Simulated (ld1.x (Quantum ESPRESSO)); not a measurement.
# Pseudopotential generation for S: TM, LDA (PW92)

Do these settings give a usable potential? It is generated, then checked for transferability, scattering, ghosts and hardness.

Program: ld1.x (Quantum ESPRESSO) 7.5. Reference atom: LDA (PW92), scalar-relativistic, spherical and spin-unpolarised. All values are calculated.

## Step 1: Settings

Typed settings, in words:

```
element                 : sulfur (S, Z = 16)
type                    : norm-conserving Troullier–Martins (Kleinman–Bylander form)
frozen core             : [Ne]
valence charge          : 6
reference configuration : 3s2 3p4
partial waves           : 3s (bound): rc 1.00 bohr; 3p (bound): rc 1.45 bohr; 3d channel at 0.05 Ry: rc 1.25 bohr
local potential         : all-electron potential smoothed inside 0.95 bohr (lloc = -1)
core correction         : a·sin(br)/r model core inside 0.95 bohr
```

An earlier all-electron run gives the scale for the radii.

All-electron outer shells of the reference configuration (LDA (PW92), scalar-relativistic, ld1.x):

```csv
shell,level (eV),outermost node (bohr),outermost maximum (bohr)
2s,-210.79,0.13,0.39
2p,-156.51,–,0.33
3s,-17.28,0.60,1.40
3p,-7.11,0.58,1.59
```

## Step 2: Generating the potential

S.in reads:

```
 &input
   title='S', zed=16., rel=1, dft='PW', iswitch=3,
   config='[Ne] 3s2 3p4 3d-2',
   nld=3, rlderiv=1.60, eminld=-3.0, emaxld=5.0, deld=0.02
 /
 &inputp
   pseudotype=2, tm=.true., lloc=-1, rcloc=0.95,
   nlcc=.true., rcore=0.95,
   file_pseudopw='S.UPF', file_wfcaegen='ae.wfc', file_wfcncgen='nc.wfc', file_beta='beta', file_chi='chi'
 /
3
3S  1  0   2.00   0.00  1.00  1.00  0.0
3P  2  1   4.00   0.00  1.45  1.45  0.0
3D  3  2  -2.00   0.05  1.25  1.25  0.0
 &test
   configts(1)='3s2 3p4'
 /
```

On the command line:

```bash
$ ld1.x < S.in > S.out
```

The output, S.out (without the banner and most projector matrices):

```text
     Program LD1 v.7.5
     --------------------------- All-electron run ----------------------------

     S
     scalar relativistic calculation

     atomic number is 16.00
     dft =PW   lsd =0 sic =0 latt =0  beta=0.20 tr2=1.0E-14
     Exchange-correlation= PW
                           (   1   4   0   0   0   0   0)
     mesh =1151 r(mesh) =  99.72449 a.u. xmin = -7.00 dx = 0.01250
     1 Ry =  13.60569312 eV, c = 137.03599908

     n l     nl                  e(Ry)          e(Ha)          e(eV)
     1 0     1S 1( 2.00)      -176.1903       -88.0951     -2397.1907
     2 0     2S 1( 2.00)       -15.4928        -7.7464      -210.7909
     2 1     2P 1( 6.00)       -11.5034        -5.7517      -156.5114
     3 0     3S 1( 2.00)        -1.2701        -0.6351       -17.2810
     3 1     3P 1( 4.00)        -0.5223        -0.2612        -7.1069

     final scf error:  4.7E-15 reached in  27 iterations

     Etot =    -795.663844 Ry,    -397.831922 Ha,  -10825.558097 eV

     Ekin =     798.024839 Ry,     399.012420 Ha,   10857.681070 eV
     Encl =   -1899.497764 Ry,    -949.748882 Ha,  -25843.983671 eV
     Eh   =     354.231562 Ry,     177.115781 Ha,    4819.565933 eV
     Exc  =     -48.422482 Ry,     -24.211241 Ha,    -658.821429 eV

     normalization and overlap integrals

     s(1S/1S) =  1.000000  <r> =   0.0972  <r2> =    0.0127  r(max) =   0.0633
     s(2S/2S) =  1.000000  <r> =   0.4810  <r2> =    0.2755  r(max) =   0.3877
     s(2P/2P) =  1.000000  <r> =   0.4435  <r2> =    0.2461  r(max) =   0.3254
     s(3S/3S) =  1.000000  <r> =   1.6937  <r2> =    3.3465  r(max) =   1.4048
     s(3P/3P) =  1.000000  <r> =   2.0722  <r2> =    5.1839  r(max) =   1.5919

     ------------------------ End of All-electron run ------------------------

     --------------------- Generating NC pseudopotential ---------------------

      Generating local potential from pseudized AE potential:
      Matching radius rcloc =   0.9500

      Local pseudo, rcloc= 0.954 Estimated cut-off energy=    26.38 Ry

      Computing core charge for nlcc:

       r > 0.95 : true rho core
       r < 0.95 : rho core = a sin(br)/r    a=   3.71  b=   2.86

      Integrated core pseudo-charge :   1.55

      Wfc   3S  rcut= 1.002  Using Troullier-Martins method

      Wfc   3P  rcut= 1.459  Using Troullier-Martins method

      Wfc   3D  rcut= 1.255  Using Troullier-Martins method

     ------------------- End of pseudopotential generation -------------------

     [... the all-electron block is printed once more ...]


     Computing logarithmic derivative in   1.60188
     Computing logarithmic derivative in   1.60188
     Computing the partial wave expansion
     R is outside the sphere for l=    0 j= 0.00
     R is outside the sphere for l=    1 j= 0.00
     R is outside the sphere for l=    2 j= 0.00

     ---------------------- Testing the pseudopotential ----------------------

     S
     scalar relativistic calculation

     atomic number is 16.00   valence charge is  6.00
     dft =PW   lsd =0 sic =0 latt =0  beta=0.20 tr2=1.0E-14
     mesh =1151 r(mesh) =  99.72449 xmin = -7.00 dx = 0.01250

     n l     nl             e AE (Ry)        e PS (Ry)    De AE-PS (Ry)
     1 0     3S   1( 2.00)       -1.27013       -1.27011       -0.00002
     2 1     3P   1( 4.00)       -0.52235       -0.52235       -0.00000

     eps = 6.0E-16  iter =  4

     Etot =    -795.663844 Ry,    -397.831922 Ha,  -10825.558097 eV
     Etotps =   -22.075885 Ry,     -11.037943 Ha,    -300.357717 eV

     Ekin =       7.554827 Ry,       3.777414 Ha,     102.788661 eV
     Encl =     -44.767953 Ry,     -22.383976 Ha,    -609.099026 eV
     Ehrt =      16.777254 Ry,       8.388627 Ha,     228.266169 eV
     Ecxc =      -6.291581 Ry,      -3.145791 Ha,     -85.601324 eV
     (Ecc =      -1.769276 Ry,      -0.884638 Ha,     -24.072222 eV)
     Epseu=       4.651568 Ry,       2.325784 Ha,      63.287803 eV

     ---------------------- End of pseudopotential test ----------------------
```

Run time: 4 s. Hardware: 1 thread of Intel Xeon Platinum 8559C, shared host. This counts the later configuration tests of the new file too.

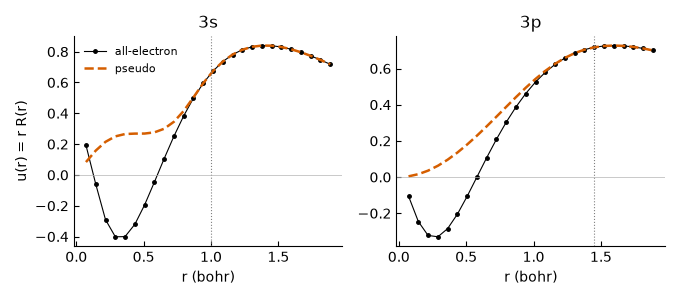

All-electron and pseudo partial waves (3s, 3p), with the matching radii dotted. The curves join 26 sampled radii.

## Step 3: Testing the new file in other configurations

S.test.in reads:

```
 &input
   title='S', zed=16., rel=1, dft='PW', iswitch=2,
   config='[Ne] 3s2 3p4 3d-2'
 /
 &test
   file_pseudo='S.UPF', nconf=10,
   configts(1)='3s2 3p4',
   configts(2)='3s2 3p3',
   configts(3)='3s2 3p2',
   configts(4)='3s2 3p1',
   configts(5)='3s1 3p4',
   configts(6)='3s1 3p5',
   configts(7)='3s2 3p4.3',
   configts(8)='3s0 3p6',
   configts(9)='3s2 3p4', lsdts(9)=1,
   configts(10)='3s2 3p3', lsdts(10)=1
 /
```

On the command line:

```bash
$ ld1.x < S.test.in > S.test.out
```

S.test.out, the pseudopotential blocks:

```text
     ---------------------- Testing the pseudopotential ----------------------

     S
     scalar relativistic calculation

     atomic number is 16.00   valence charge is  6.00
     dft =PW   lsd =0 sic =0 latt =0  beta=0.20 tr2=1.0E-14
     mesh =1151 r(mesh) =  99.72449 xmin = -7.00 dx = 0.01250

     n l     nl             e AE (Ry)        e PS (Ry)    De AE-PS (Ry)
     1 0     3S   1( 2.00)       -1.27013       -1.27011       -0.00002
     2 1     3P   1( 4.00)       -0.52235       -0.52235       -0.00000

     eps = 2.6E-15  iter =  4

     Etot =    -795.663844 Ry,    -397.831922 Ha,  -10825.558097 eV
     Etotps =   -22.075885 Ry,     -11.037942 Ha,    -300.357716 eV

     Ekin =       7.554827 Ry,       3.777414 Ha,     102.788664 eV
     Encl =     -44.767953 Ry,     -22.383977 Ha,    -609.099031 eV
     Ehrt =      16.777254 Ry,       8.388627 Ha,     228.266171 eV
     Ecxc =      -6.291581 Ry,      -3.145791 Ha,     -85.601325 eV
     (Ecc =      -1.769276 Ry,      -0.884638 Ha,     -24.072222 eV)
     Epseu=       4.651568 Ry,       2.325784 Ha,      63.287805 eV

     ---------------------- End of pseudopotential test ----------------------

     ---------------------- Testing the pseudopotential ----------------------

     S
     [...]
     n l     nl             e AE (Ry)        e PS (Ry)    De AE-PS (Ry)
     1 0     3S   1( 2.00)       -2.03080       -2.02823       -0.00257
     2 1     3P   1( 3.00)       -1.24062       -1.23871       -0.00191

     eps = 4.7E-17  iter =  9

     Etot =    -794.792296 Ry,    -397.396148 Ha,  -10813.700069 eV
     Etotps =   -21.205000 Ry,     -10.602500 Ha,    -288.508721 eV
     dEtot_ae =       0.871549 Ry
     dEtot_ps =       0.870885 Ry,   Delta E=       0.000664 Ry

     [...]
     ---------------------- End of pseudopotential test ----------------------

     ---------------------- Testing the pseudopotential ----------------------

     S
     [...]
     n l     nl             e AE (Ry)        e PS (Ry)    De AE-PS (Ry)
     1 0     3S   1( 2.00)       -2.89564       -2.88689       -0.00875  !
     2 1     3P   1( 2.00)       -2.06333       -2.05553       -0.00779  !

     eps = 7.9E-15  iter =  8

     Etot =    -793.148161 Ry,    -396.574080 Ha,  -10791.330476 eV
     Etotps =   -19.565154 Ry,      -9.782577 Ha,    -266.197480 eV
     dEtot_ae =       2.515684 Ry
     dEtot_ps =       2.510731 Ry,   Delta E=       0.004953 Ry

     [...]
     ---------------------- End of pseudopotential test ----------------------

     ---------------------- Testing the pseudopotential ----------------------

     S
     [...]
     n l     nl             e AE (Ry)        e PS (Ry)    De AE-PS (Ry)
     1 0     3S   1( 2.00)       -3.84269       -3.82166       -0.02104  !
     2 1     3P   1( 1.00)       -2.97041       -2.94909       -0.02131  !

     eps = 7.5E-15  iter = 13

     Etot =    -790.637824 Ry,    -395.318912 Ha,  -10757.175605 eV
     Etotps =   -17.068363 Ry,      -8.534182 Ha,    -232.226910 eV
     dEtot_ae =       5.026020 Ry
     dEtot_ps =       5.007522 Ry,   Delta E=       0.018499 Ry

     [...]
     ---------------------- End of pseudopotential test ----------------------

     ---------------------- Testing the pseudopotential ----------------------

     S
     [...]
     n l     nl             e AE (Ry)        e PS (Ry)    De AE-PS (Ry)
     1 0     3S   1( 1.00)       -2.07933       -2.07742       -0.00191
     2 1     3P   1( 4.00)       -1.28209       -1.27997       -0.00212

     eps = 5.4E-17  iter =  9

     Etot =    -793.998555 Ry,    -396.999277 Ha,  -10802.900679 eV
     Etotps =   -20.411543 Ry,     -10.205772 Ha,    -277.713192 eV
     dEtot_ae =       1.665289 Ry
     dEtot_ps =       1.664342 Ry,   Delta E=       0.000948 Ry

     [...]
     ---------------------- End of pseudopotential test ----------------------

     ---------------------- Testing the pseudopotential ----------------------

     S
     [...]
     n l     nl             e AE (Ry)        e PS (Ry)    De AE-PS (Ry)
     1 0     3S   1( 1.00)       -1.31970       -1.31955       -0.00014
     2 1     3P   1( 5.00)       -0.56213       -0.56171       -0.00042

     eps = 2.2E-15  iter = 16

     Etot =    -794.911104 Ry,    -397.455552 Ha,  -10815.316543 eV
     Etotps =   -21.323051 Ry,     -10.661525 Ha,    -290.114888 eV
     dEtot_ae =       0.752740 Ry
     dEtot_ps =       0.752834 Ry,   Delta E=      -0.000094 Ry

     [...]
     ---------------------- End of pseudopotential test ----------------------

     ---------------------- Testing the pseudopotential ----------------------

     S
     [...]
     n l     nl             e AE (Ry)        e PS (Ry)    De AE-PS (Ry)
     1 0     3S   1( 2.00)       -1.06792       -1.06820        0.00028
     2 1     3P   1( 4.30)       -0.33230       -0.33244        0.00014

     eps = 3.1E-16  iter = 10

     Etot =    -795.791688 Ry,    -397.895844 Ha,  -10827.297493 eV
     Etotps =   -22.203766 Ry,     -11.101883 Ha,    -302.097623 eV
     dEtot_ae =      -0.127843 Ry
     dEtot_ps =      -0.127881 Ry,   Delta E=       0.000038 Ry

     [...]
     ---------------------- End of pseudopotential test ----------------------

     ---------------------- Testing the pseudopotential ----------------------

     S
     [...]
     n l     nl             e AE (Ry)        e PS (Ry)    De AE-PS (Ry)
     1 0     3S   1( 0.00)       -1.36572       -1.36660        0.00088
     2 1     3P   1( 6.00)       -0.59923       -0.59882       -0.00041

     eps = 8.3E-15  iter =  9

     Etot =    -794.149018 Ry,    -397.074509 Ha,  -10804.947838 eV
     Etotps =   -20.560240 Ry,     -10.280120 Ha,    -279.736321 eV
     dEtot_ae =       1.514826 Ry
     dEtot_ps =       1.515645 Ry,   Delta E=      -0.000818 Ry

     [...]
     ---------------------- End of pseudopotential test ----------------------

     ---------------------- Testing the pseudopotential ----------------------

     S
     [...]
     n l     nl             e AE (Ry)        e PS (Ry)    De AE-PS (Ry)
     1 0     3S   1( 1.00)       -1.32022       -1.32090        0.00069
     2 1     3P   1( 3.00)       -0.56712       -0.56797        0.00085
     1 0     3S   2( 1.00)       -1.19486       -1.19341       -0.00145
     2 1     3P   2( 1.00)       -0.45619       -0.45470       -0.00149

     eps = 1.5E-15  iter = 13

     Etot =    -795.719002 Ry,    -397.859501 Ha,  -10826.308548 eV
     Etotps =   -22.132224 Ry,     -11.066112 Ha,    -301.124247 eV
     dEtot_ae =      -0.055157 Ry
     dEtot_ps =      -0.056339 Ry,   Delta E=       0.001182 Ry

     [...]
     ---------------------- End of pseudopotential test ----------------------

     ---------------------- Testing the pseudopotential ----------------------

     S
     [...]
     n l     nl             e AE (Ry)        e PS (Ry)    De AE-PS (Ry)
     1 0     3S   1( 1.00)       -2.10943       -2.10709       -0.00233
     2 1     3P   1( 3.00)       -1.31349       -1.31274       -0.00074
     1 0     3S   2( 1.00)       -1.88477       -1.87957       -0.00520  !
     2 1     3P   2( 0.00)       -1.10654       -1.10099       -0.00555  !

     eps = 2.8E-15  iter = 14

     Etot =    -794.944639 Ry,    -397.472320 Ha,  -10815.772809 eV
     Etotps =   -21.360938 Ry,     -10.680469 Ha,    -290.630373 eV
     dEtot_ae =       0.719205 Ry
     dEtot_ps =       0.714946 Ry,   Delta E=       0.004259 Ry

     [...]
     ---------------------- End of pseudopotential test ----------------------
```

Energies count from the reference configuration 3s2 3p4; the error is all-electron less pseudo. Spin-polarised rows fill open shells by Hund's rule and count from the unpolarised reference.

| valence configuration | charge | ΔE all-electron (eV) | error AE − PS (meV) |
| --- | --- | --- | --- |
| 3s2 3p3 | +1 | 11.858 | +9.0 |
| 3s2 3p2 | +2 | 34.228 | +67 |
| 3s2 3p1 | +3 | 68.382 | +252 |
| 3s1 3p4 | +1 | 22.657 | +13 |
| 3s1 3p5 | 0 | 10.242 | -1.3 |
| 3s2 3p4.3 | -0.3 | -1.739 | +0.5 |
| 3s0 3p6 | 0 | 20.610 | -11 |
| 3s2 3p4 (spin-polarised) | 0 | -0.750 | +16 |
| 3s2 3p3 (spin-polarised) | +1 | 9.785 | +58 |

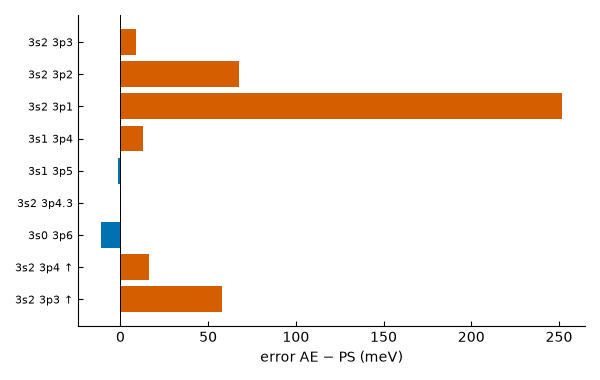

Error of the potential in each test configuration; ↑ marks spin-polarised tests.

## Step 4: Logarithmic derivatives

Taken from the files of the generation run. The phase is arctan(r·u′/u) with u = r·R, unwrapped, with energies in Ry. A pole is an energy at which the radial function vanishes at the test radius. The pseudo phase is shifted by a multiple of π to meet the all-electron one at the reference energy. Levels narrower than the energy grid can be missing from the poles. The last column is the largest difference on the grid between −1 and +1 Ry.

| channel | radius (bohr) | reference (Ry) | poles AE | poles PS | window around the reference with phases within 0.05 rad (Ry) | largest difference near zero (rad) |
| --- | --- | --- | --- | --- | --- | --- |
| s | 1.60 | -1.27 | 3.22 | 0.12, 4.41 | below -0.4 | 3.004 |
| p | 1.60 | -0.52 | 4.32 | 3.75 | below 4.5 | 0.011 |
| d | 1.60 | 0.05 | 4.88 | 4.91 | the whole range | 0.000 |

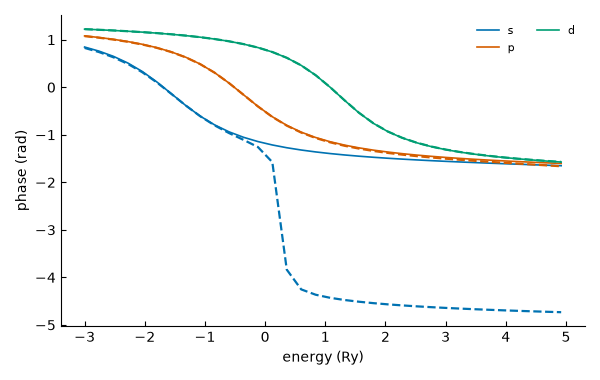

Phases by channel: all-electron solid, pseudo dashed.

## Step 5: Cutoff and ghost test in a Bessel basis

This step uses the generator's waves and projectors in a separate script. Basis: spherical Bessel functions vanishing at 20 bohr, q² up to the cutoff; potential fixed at the reference.

All-electron valence levels (Ry): 3s -1.2701, 3p -0.5223. The lowest levels of each channel (Ry) by cutoff; the last column sums, over occupied levels, occupation times the distance from the level at 400 Ry. A positive value at high cutoff is not a bound level.

| cutoff (Ry) | s #1 | p #1 | d #1 | f #1 | Σ f·Δε (mRy) |
| --- | --- | --- | --- | --- | --- |
| 8 | -1.0355 | -0.5017 | 0.0718 | 0.1178 | 551.7 |
| 15 | -1.1616 | -0.5213 | 0.0717 | 0.1178 | 221.1 |
| 25 | -1.2165 | -0.5219 | 0.0716 | 0.1178 | 109.0 |
| 40 | -1.2216 | -0.5223 | 0.0715 | 0.1178 | 97.1 |
| 55 | -1.2416 | -0.5223 | 0.0714 | 0.1178 | 57.1 |
| 70 | -1.2612 | -0.5223 | 0.0714 | 0.1178 | 17.8 |
| 80 | -1.2652 | -0.5223 | 0.0714 | 0.1178 | 9.7 |
| 100 | -1.2664 | -0.5223 | 0.0714 | 0.1178 | 7.3 |
| 140 | -1.2687 | -0.5223 | 0.0714 | 0.1178 | 2.7 |
| 200 | -1.2692 | -0.5223 | 0.0714 | 0.1178 | 1.6 |
| 230 | -1.2696 | -0.5223 | 0.0714 | 0.1178 | 0.9 |
| 300 | -1.2698 | -0.5223 | 0.0714 | 0.1178 | 0.6 |
| 400 | -1.2700 | -0.5223 | 0.0714 | 0.1178 | 0.0 |

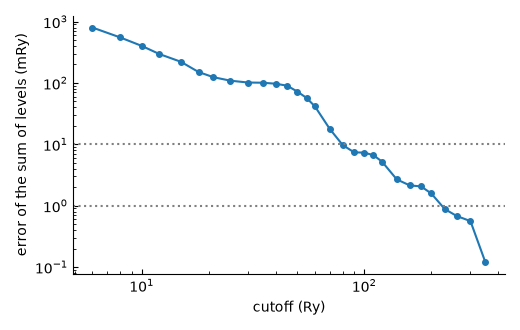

Occupation-weighted error of the valence levels against the cutoff; the dotted lines mark 10 and 1 mRy.

The sum stays within 10 mRy from 80 Ry and within 1 mRy from 230 Ry. The sum leaves out empty levels, which can need more. Ghost test: no level below the all-electron spectrum of its channel (s, p, d, f tested).

## Step 6: What came out

| quantity | value |
| --- | --- |
| cutoffs for 10 and 1 mRy, occupied levels | 80 Ry and 230 Ry |
| bound ghosts | none found |
| largest test error (AE − PS), unpolarised tests | +252 meV, for 3s2 3p1 |
| largest phase difference near zero energy, channels read | 3.004 rad |

In words: The worst unpolarised test, 3s2 3p1, is off by 252 meV on 68.4 eV; by total energies transferability rates as poor. That test lies far up in energy; among those under 40 eV, nearer to bonding, the largest error is 67 meV. By its cutoff, 80 Ry for the looser tolerance, it is hard. The tighter tolerance needs 230 Ry, and converged work needs a cutoff nearer that. The slowest occupied level is 3s: taken alone it needs 200 Ry to come within 1 mRy, against 21 Ry for 3p. It is free of bound ghosts as far as tested. Near zero energy the largest phase difference among the channels read is 3.00 rad, in the s channel. A step near π is an extra or missing state, not a misfit of shape. The pseudo curves have a pole with no partner nearby in the atom's: s at 0.12 Ry. At positive energy that is a spurious or a displaced resonance. These are tests on the free atom; a crystal test is still owed.
